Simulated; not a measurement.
# NbVN2: what a guessed cell relaxes into, part 3 of 3

Aim: relax a trial structure of NbVN2 and see where it ends.

DFT PBE, scalar-relativistic, plane waves, PAW. The steps go on from the part before.

### Step 4. Another rough relaxation

The end of the coarse run is made exact in the group found at a tolerance of 0.06 Å and reduced to its primitive cell. The moments had died out, so spin is switched off.

input.yaml

```yaml
crystal:
  lattice:
    - [3.8981717729, 0.0, 0.0]
    - [-1.9490858865, 3.3759157837, 0.0]
    - [0.0, 0.0, 3.6786574928]
  atoms:
    - { symbol: Nb, position: [0.3333333333, 0.6666666667, 0.5] }
    - { symbol: V, position: [0.6666666667, 0.3333333333, 0.0] }
    - { symbol: "N", position: [0.0, 0.0, 0.5] }
    - { symbol: "N", position: [0.6666666667, 0.3333333333, 0.5] }
basis:
  ecutwfc: 420
kpoints:
  mp_grid: { grid: [6, 6, 6] }
hamiltonian:
  xc: pbe
scf:
  occupations: { method: gaussian, width: 0.1 }
  lower_state_search: "off"
output:
  forces: true
  stress: true
  eigenvalues: true
relax:
  adjacent_minimum: "off"
  f_tol: 0.04
  max_steps: 70
  cell: { stress_tol: 0.4 }
```

The run is started by

```bash
$ dft run input.yaml --threads 1 --pin off --max-ram 2560MiB --backend cpu --events-out ev --progress --plain --runs-dir out
```

The program printed, cut to the lines that bear on the results:

```text
Warning: RAYON_NUM_THREADS=1 ignored (pool sized by the plan → 1); use --threads N
[...]
Pseudopotentials: kind: paw
Pseudopotential: Nb, paw, valence charge 13, recommended cutoff 420 eV (normal), Nb.paw
Pseudopotential: V, paw, valence charge 13, recommended cutoff 420 eV (normal), V.paw
Pseudopotential: N, paw, valence charge 5, recommended cutoff 420 eV (normal), N.paw
Functional definition: PBE
[...]
Crystal: 4 atoms, lattice volume = 48.411 Å³
[...]
  cell:  # Å, volume = 48.4108 Å³
    - [3.8981717729307013, 2.8867439557005854e-11, 0.0]
    - [-1.9490858864903509, 3.375915783658978, 0.0]
    - [0.0, 0.0, 3.6786574928]
  atoms:
    - { symbol: Nb, position: [0.3333333333333333, 0.6666666666666667, 0.5000000000000001] }
    - { symbol: V, position: [0.6666666666666666, 0.3333333333333333, 0.0] }
    - { symbol: N, position: [-3.238150488543893e-17, -1.8503717076008887e-17, 0.5000000000000001] }
    - { symbol: N, position: [0.6666666666666666, 0.3333333333333333, 0.5000000000000001] }
```

Run time: 7.5 s. Hardware: 1 thread of Intel Xeon at 2.70GHz, shared host; peak memory 0.39 GiB.

Relaxation path:

| step | energy from step 1 (eV/cell) | largest force component (eV/Å) | pressure (GPa) | volume (Å³) |
| --- | --- | --- | --- | --- |
| 1 | 0.0000 | 0.0000 | 0.06 | 48.41 |
| 2 | 0.0000 | 0.0000 | 0.06 | 48.41 |

Step 1 is the start. Step 2 repeats the geometry before it on a plane-wave basis chosen anew for that cell, so its energy need not be comparable with the rows above.

|  | before | after | change |
| --- | --- | --- | --- |
| a (Å) | 3.898 | 3.898 | 0.0 % |
| b (Å) | 3.898 | 3.898 | 0.0 % |
| c (Å) | 3.679 | 3.679 | 0.0 % |
| volume (Å³/atom) | 12.10 | 12.10 | 0.0 % |
| shortest distance (Å) | 1.839 | 1.839 | 0.0 % |
| space group (0.01 Å) | P-6m2 | P-6m2 | same |

Forces and stress were held to the start's 12 operations: a distortion of lower symmetry was not tested.

### Step 5. Full relaxation

The end of the coarse run is made exact in the group found at a tolerance of 0.06 Å and reduced to its primitive cell.

input.yaml: that of step 4 with these lines changed.

```diff
@@ -13,3 +13,3 @@
 kpoints:
-  mp_grid: { grid: [6, 6, 6] }
+  mp_grid: { grid: [12, 12, 12] }
 hamiltonian:
@@ -18,3 +18,2 @@
   occupations: { method: gaussian, width: 0.1 }
-  lower_state_search: "off"
 output:
@@ -23,6 +22,10 @@
   eigenvalues: true
+  write_density: true
+  write_potential: true
+  elf: true
+  volumetric_format: npy
 relax:
   adjacent_minimum: "off"
-  f_tol: 0.04
-  max_steps: 70
-  cell: { stress_tol: 0.4 }
+  f_tol: 0.01
+  max_steps: 80
+  cell: { stress_tol: 0.05 }
```

The run is started by

```bash
$ dft run input.yaml --threads 1 --pin off --max-ram 2560MiB --backend cpu --events-out ev --progress --plain --runs-dir out
```

The program printed, cut to the lines that bear on the results:

```text
Warning: RAYON_NUM_THREADS=1 ignored (pool sized by the plan → 1); use --threads N
[...]
Pseudopotentials: kind: paw
Pseudopotential: Nb, paw, valence charge 13, recommended cutoff 420 eV (normal), Nb.paw
Pseudopotential: V, paw, valence charge 13, recommended cutoff 420 eV (normal), V.paw
Pseudopotential: N, paw, valence charge 5, recommended cutoff 420 eV (normal), N.paw
Functional definition: PBE
[...]
Crystal: 4 atoms, lattice volume = 48.411 Å³
[...]
    - [3.895414147830035, 2.884701809252102e-11, 7.6927695748995365e-31]
    - [-1.94770707394, 3.373527610267698, 8.99634419487412e-20]
    - [0.0, 9.803108578855632e-20, 3.686557743348059]
  atoms:
    - { symbol: Nb, position: [0.33333333333333326, 0.6666666666666667, 0.5000000000000001] }
    - { symbol: V, position: [0.6666666666666666, 0.33333333333333326, 5.266214691683848e-35] }
    - { symbol: N, position: [-3.238150488543893e-17, -1.850371707600889e-17, 0.5000000000000001] }
    - { symbol: N, position: [0.6666666666666666, 0.33333333333333326, 0.5000000000000001] }
```

It took 57 s on 1 thread of Intel Xeon at 2.70GHz, shared host; peak memory 0.5 GiB.

Step by step:

| step | energy from step 1 (eV/cell) | largest force component (eV/Å) | pressure (GPa) | volume (Å³) |
| --- | --- | --- | --- | --- |
| 1 | 0.0000 | 0.0000 | 0.20 | 48.41 |
| 2 | -0.0004 | 0.0000 | 0.15 | 48.41 |
| 3 | -0.0004 | 0.0000 | -0.03 | 48.45 |
| 4 | -0.0005 | 0.0000 | -0.03 | 48.45 |

Step 1 is the start. Step 4 repeats the geometry before it on a plane-wave basis chosen anew for that cell, so its energy need not be comparable with the rows above.

|  | before | after | change |
| --- | --- | --- | --- |
| a (Å) | 3.898 | 3.895 | -0.1 % |
| b (Å) | 3.898 | 3.895 | -0.1 % |
| c (Å) | 3.679 | 3.687 | +0.2 % |
| volume (Å³/atom) | 12.10 | 12.11 | +0.1 % |
| shortest distance (Å) | 1.839 | 1.843 | +0.2 % |
| space group (0.01 Å) | P-6m2 | P-6m2 | same |

The run keeps the 12 symmetry operations of the start, so it could not have lowered the symmetry.

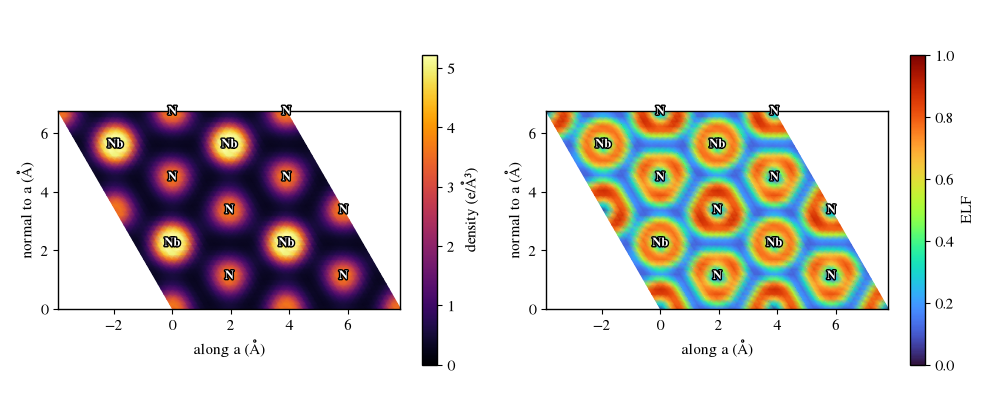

Density (left) and ELF (right) in a lattice plane of the grid's cell (edges 3.90 and 3.90 Å, at 0.500 of the third edge), which holds Nb and N. Only atoms in the plane are labelled. Both are smooth fields of the valence electrons: close to the nuclei they are not physical.

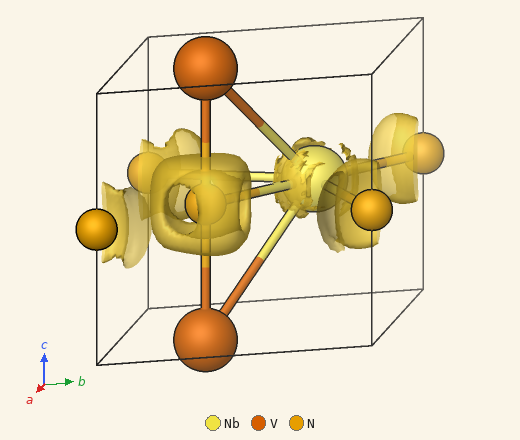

Surface of ELF = 0.78, drawn in one cell.

Maxima of ELF outside the ion cores: 0.88 in the shell around N, 0.7 Å from N; 0.84 beside N, off the lines to its neighbours, 0.7 Å from N; 0.58 between the atoms, 1.8 Å from V.

### Step 6. The same system, input altered

input.yaml

```yaml
crystal:
  lattice:
    - [3.8954141478, 0.0, 0.0]
    - [-1.9477070739, 3.3735276103, 0.0]
    - [0.0, 0.0, 3.6865577433]
  atoms:
    - { symbol: Nb, position: [0.3333333333, 0.6666666667, 0.5] }
    - { symbol: V, position: [0.6666666667, 0.3333333333, 0.0] }
    - { symbol: "N", position: [0.0, 0.0, 0.5] }
    - { symbol: "N", position: [0.6666666667, 0.3333333333, 0.5] }
basis:
  ecutwfc: 420
kpoints:
  mp_grid: { grid: [12, 12, 12] }
hamiltonian:
  xc: pbe96
scf:
  occupations: { method: gaussian, width: 0.1 }
  max_iter: 100
output:
  forces: true
  eigenvalues: true
  stress: true
```

The run is started by

```bash
$ dft run input.yaml --threads 1 --pin off --max-ram 2560MiB --backend cpu --events-out ev --progress --plain --runs-dir out
```

The program printed:

```text
Error: YAML parse error: error: line 16 column 7: hamiltonian.xc: unknown variant `pbe96`, expected one of `lda`, `lda-pw`, `pw92`, `pbe`, `pbesol`, `rpbe`, `revpbe`, `blyp`, `pbe0`, `revpbe0`, `b3lyp`, `b3lyp5`, `hse06`, `wpbeh`, `hiss`, `lc_wpbe`, `cam_b3lyp`, `hf`, `r2scan`, `r2scanh`, `r2scan0`, `r2scan50`
  --> <input>:16:7
   |
14 |   mp_grid: { grid: [12, 12, 12] }
15 | hamiltonian:
16 |   xc: pbe96
   |       ^ hamiltonian.xc: unknown variant `pbe96`, expected one of `lda`, `lda-pw`, `pw92`, `pbe`, `pbesol`, `rpbe`, `revpbe`, `blyp`, `pbe0`, `revpbe0`, `b3lyp`, `b3lyp5`, `hse06`, `wpbeh`, `hiss`, `lc_wpbe`, `cam_b3lyp`, `hf`, `r2scan`, `r2scanh`, `r2scan0`, `r2scan50`
17 | scf:
18 |   occupations: { method: gaussian, width: 0.1 }
   |
```

Wall time 0.03 s (1 thread of Intel Xeon at 2.70GHz, shared host); peak memory 0.027 GiB.

### Step 7. Reading the log

The run ended at the input check. It says: «line 16 column 7: hamiltonian.xc: unknown variant `pbe96`, expected one of `lda`, `lda-pw`, `pw92`, `pbe`, `pbesol`, `rpbe`, `revpbe`, `blyp`, ...»

Look at the input: hamiltonian.xc is pbe96. The method's name matches nothing in the program's list.

Fix: set hamiltonian.xc to pbe. Any name on the list would pass the check; a listed functional of a like name need not be the same functional.

### Step 8. What came out

The summary covers parts 1 to 3. Changes of volume or cell count from the first structure of part 1.

```
                                                              quantity                                                                       value
                                symmetry at the end (tolerance 0.05 Å)                                                 space group P-6m2 (No. 187)
                                                     conventional cell  a = 3.895 Å, b = 3.895 Å, c = 3.687 Å, α = 90.00°, β = 90.00°, γ = 120.00°
                                                                volume                                                               12.11 Å³/atom
energy over the elements (uncorrected; H, N, O, F and Cl as molecules)                                                               +0.24 eV/atom
                                                       gap on the mesh                                                                none (metal)
```

What this shows: The space group P-6m2 (No. 187) is kept, and the volume per atom shrinks by 17.9 % from the first guess. With a positive formation energy it can't be a ground state. No finished test with a distortion of lower symmetry is shown, so the end may be a saddle point. Other magnetic orders were not searched.
